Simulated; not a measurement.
# Where in k electrons pass: Σ11(113) grain boundary in fcc Ag with Ta (substitutional)

Electrons pass Σ11(113) grain boundary in fcc Ag with Ta (substitutional) along the stacking direction (PBE). Each point is one wave vector in the plane, which is kept on the way through; one spin is counted, at the Fermi level. The mesh has 22 × 22 points. Spin–orbit coupling is left out. The cell repeats in the plane, so there is one such atom to every 14 Å².

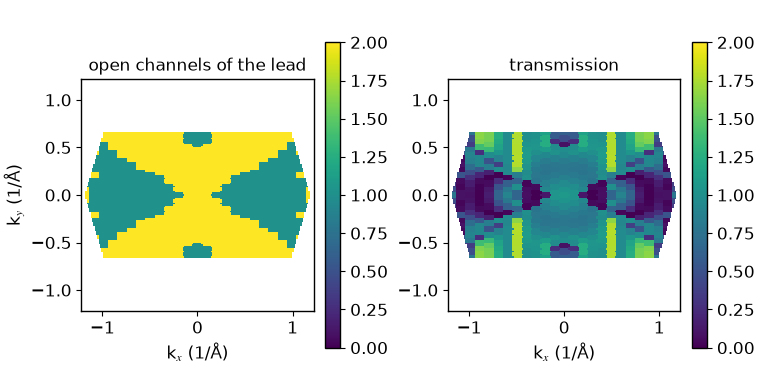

Averaged over the zone the lead offers 1.57 channels a cell and 0.79 passes, 50 %.

Values given without a source come from calculations.

Run time: 14 min on 4 threads of Arm Neoverse V1, shared host (SCF and transmission, PBE, TaAg33, 34 atoms, k-mesh 9×9×1, cutoff 420 eV).
